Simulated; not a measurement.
## Electronic structure of C$_{3}$H$_{8}$Zn in real space

```yaml
atoms:
  - { symbol: C, position_ang: [-1.7166, 1.0988, -0.7875] }
  - { symbol: C, position_ang: [-0.6220, 0.0505, -0.5924] }
  - { symbol: C, position_ang: [2.8466, 0.9215, -2.1656] }
  - { symbol: Zn, position_ang: [1.1156, 0.4900, -1.3822] }
  - { symbol: H, position_ang: [-1.4436, 2.0717, -0.3465] }
  - { symbol: H, position_ang: [-2.6727, 0.7995, -0.3228] }
  - { symbol: H, position_ang: [-1.9293, 1.2843, -1.8533] }
  - { symbol: H, position_ang: [-0.9502, -0.9192, -1.0092] }
  - { symbol: H, position_ang: [-0.4682, -0.1378, 0.4858] }
  - { symbol: H, position_ang: [3.6758, 0.5998, -1.5141] }
  - { symbol: H, position_ang: [2.9830, 0.4269, -3.1414] }
  - { symbol: H, position_ang: [2.9568, 2.0064, -2.3277] }
```

Geometry: PBE0-D3(BJ)/def2-SVP.

All numbers below come from isolated molecule in a Gaussian basis; Kohn-Sham density functional theory, functional PBE0.

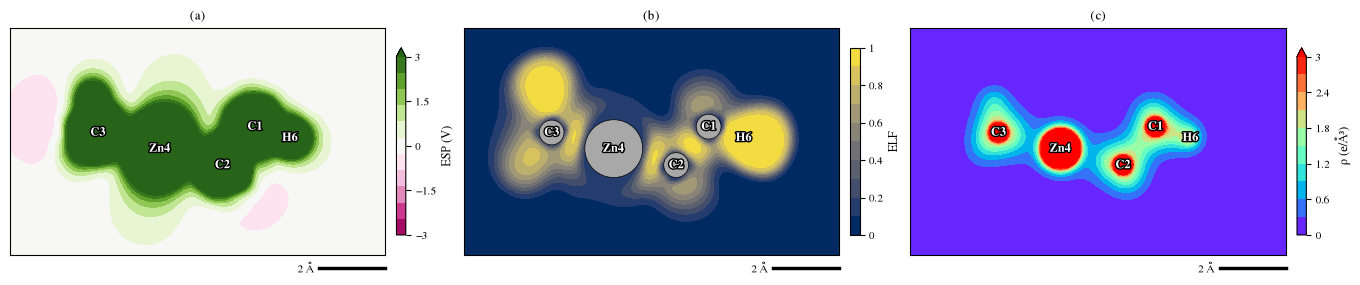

Figure 1. (a) molecular electrostatic potential; (b) ELF; (c) total electron density on the plane of atoms C2, C1 and H6. Grey discs cover the atomic cores in the ELF map.

**Interpret the plot.**

- The plane passes through C, Zn and H nuclei.
- C–C (1.53 Å): ρ is about 1.6 e/Å³ halfway; the ELF peaks at about 0.95 between the atoms (a shared electron pair).
- C–Zn (1.95 Å): ρ is about 0.77 e/Å³ halfway; the ELF peaks at about 0.90 in the valence shell of C, 0.7 Å from its nucleus, and is about 0.40 at the midpoint.
- C–H (1.10 Å): the density is about 1.9 e/Å³ at the midpoint; the ELF climbs to about 1 towards the hydrogen, as it does in any bond to H (a covalent bond by its length).
- In this plane, outside the dense part of the molecule, the potential is most negative (−0.7 V) near C3.

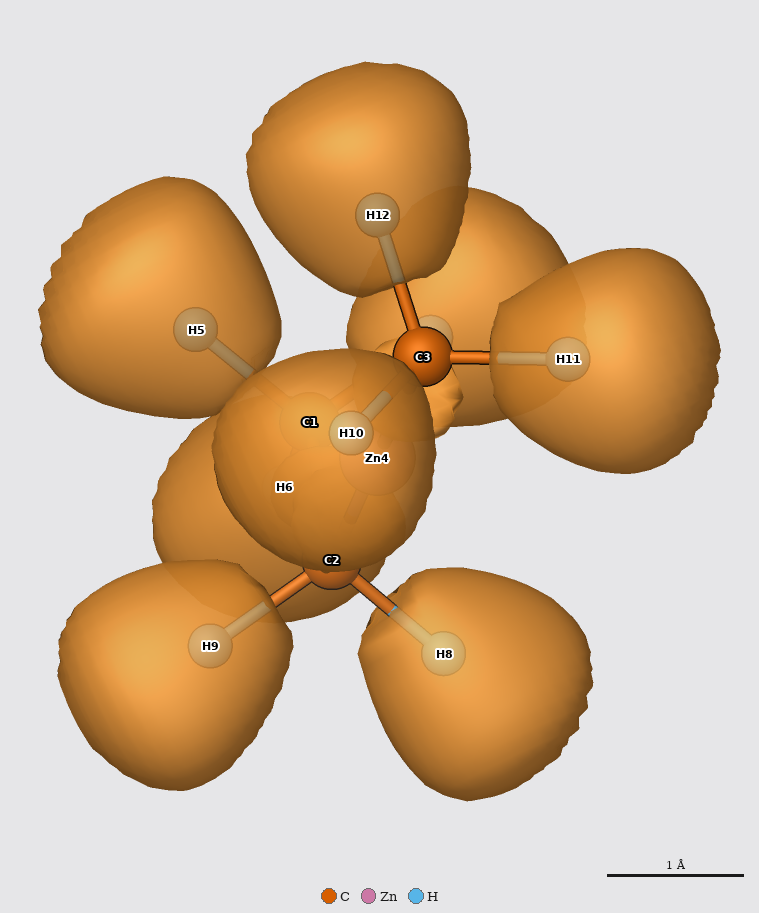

Figure 2. Isosurface of the electron localisation function at 0.85 (orange), seen at an oblique angle. Core shells and regions of very low density are left out.

**What do the ELF domains correspond to?**

The surface consists of one region between bonded C–C atoms (shared pairs), eight regions around hydrogen nuclei and two lobes of the valence shell of C pointing towards Zn (polar bonds).

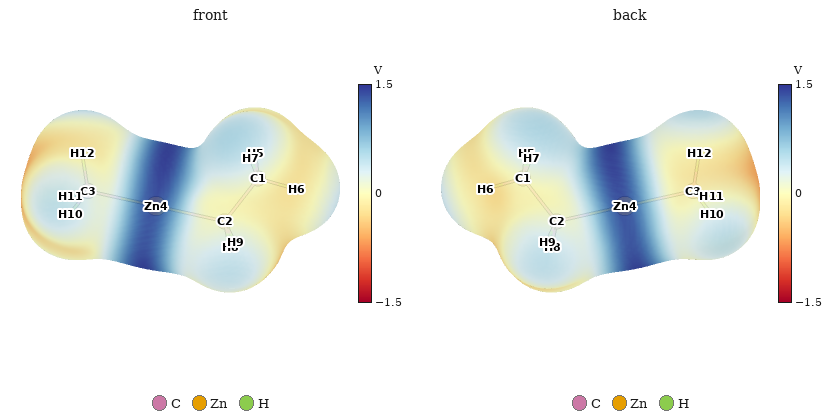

Figure 3. The electrostatic potential painted on the density surface at 0.002 e/bohr³, seen from the front and from behind; the colour scale runs from red (negative) to blue (positive).

**Describe the electrostatic potential map.**

The most negative region (about −0.6 V) lies over C3, the most positive (about +1.4 V) over Zn4.

**How polar is the molecule by this calculation?**

Its dipole moment is 0.12 D.

The run behind this (12 atoms in its input) took 4.8 s of wall time on 2 threads of Intel Xeon 6975P-C (Granite Rapids). Launch command: `dft run input.yaml --threads 2 --pin off --max-ram 4350MiB --events-out events.jsonl --progress --plain --runs-dir runs`. The host was shared, and the program was a development build.
